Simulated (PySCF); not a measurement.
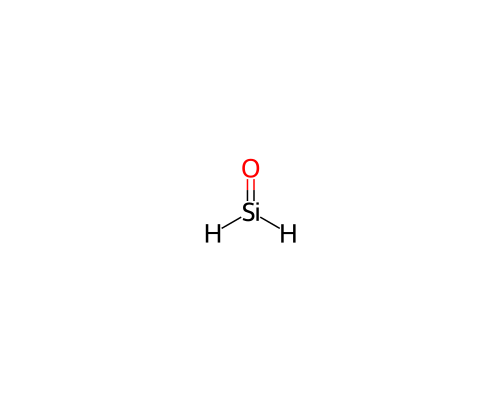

The computed structure is the end point of a PBE0/def2-TZVP optimisation. Properties computed with RKS-based PBE0, Si def2-TZVP, O def2-TZVP, H def2-TZVP; non-relativistic; density fitting (PySCF 2.14.0).

Computed properties:

The species is H₂OSi (`O=[SiH2]`).
- dipole moment: 3.69 D
- HOMO energy (Kohn–Sham orbital): −8.28 eV
- LUMO energy (Kohn–Sham orbital): −2.21 eV
- HOMO–LUMO gap: 6.07 eV
- mean static polarisability: 27.2 bohr³

The PySCF run behind this (4 atoms in its input) took 39 s on 2 threads of Intel Xeon at 2.7 GHz. The host was shared with other jobs, which can slow a run.
